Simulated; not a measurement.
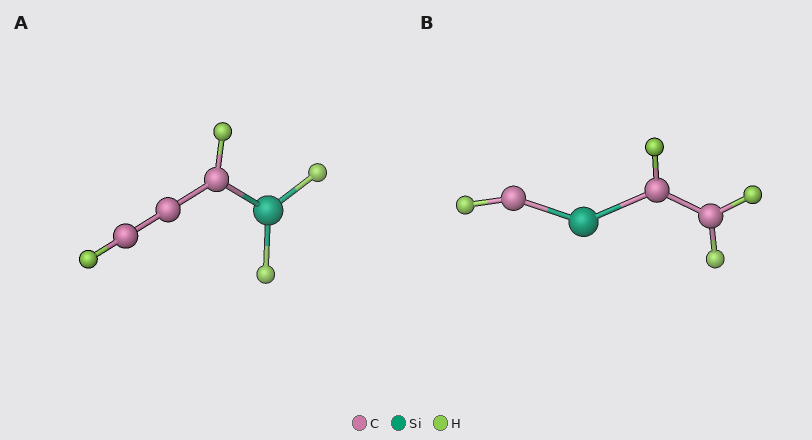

2 stationary structures of one formula. Geometries: PBE-D4/def2-SVP. Electronic energies: PBE-D4/def2-SVP, without zero-point energy. No frequency run is at hand to confirm each as a minimum. Each is one conformer, not always the lowest.

Which is lowest in energy, and by how much?

Answer. A is lowest (Cs); B lies 1.079 eV above it (Cs).

Timing: of two timed runs behind this (inputs of 8 atoms), the shorter took 9 s of wall time and the longer 12 s, on 2 threads of Arm Neoverse V2. The hosts were shared, so the times are rough. The program was a development build.
